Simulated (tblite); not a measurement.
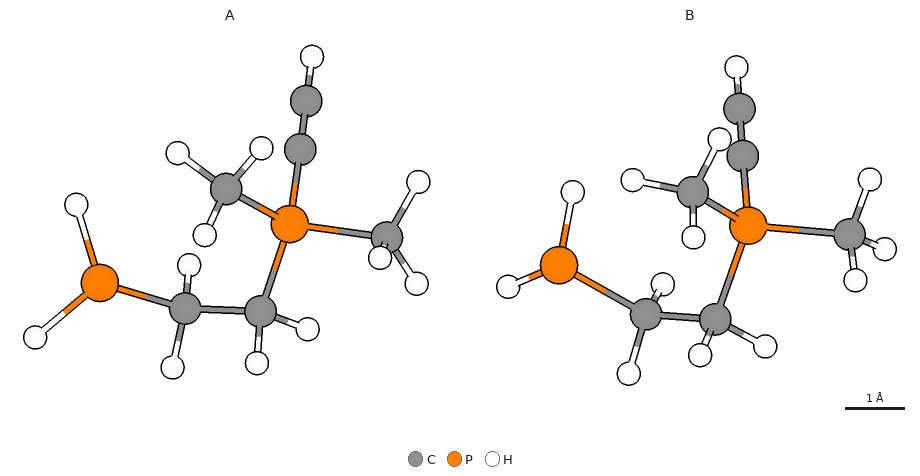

Two geometries of C6H13P2 (charge +1), drawn at one scale. One is the start of a relaxation, the other its converged end. A ball-and-stick model, seen from a free direction.

All numbers below come from GFN2-xTB geometry optimisation, gas phase in tblite. 

Which of the two is the end point?

Structure B is the relaxed one. After 155 geometry steps the energy has fallen by 0.950 eV. The largest move after the best rigid fit is that of an H atom, 1.36 Å. Largest moves by element: H 1.36 Å, C 0.48 Å, P 0.40 Å. Among the contacts that change: H–P 1.473 → 1.389 Å, C–P 1.769 → 1.825 Å, C–H 1.141 → 1.096 Å, C–P 1.792 → 1.748 Å. Among the angles between lasting bonds that change: H–P–H 108.6° → 92.4°, C–P–H 110.2° → 94.4°, C–P–H 105.0° → 95.5°. Among other motions, groups turn about C–P by about 30°, C–P by about 25°, C–P by about 20°.

Cost: the GFN2-xTB geometry optimisation behind this (21 atoms in its input) took 1.1 s on one thread of Arm Neoverse V2, with a peak memory of 0.18 GiB. The host was shared with other jobs.
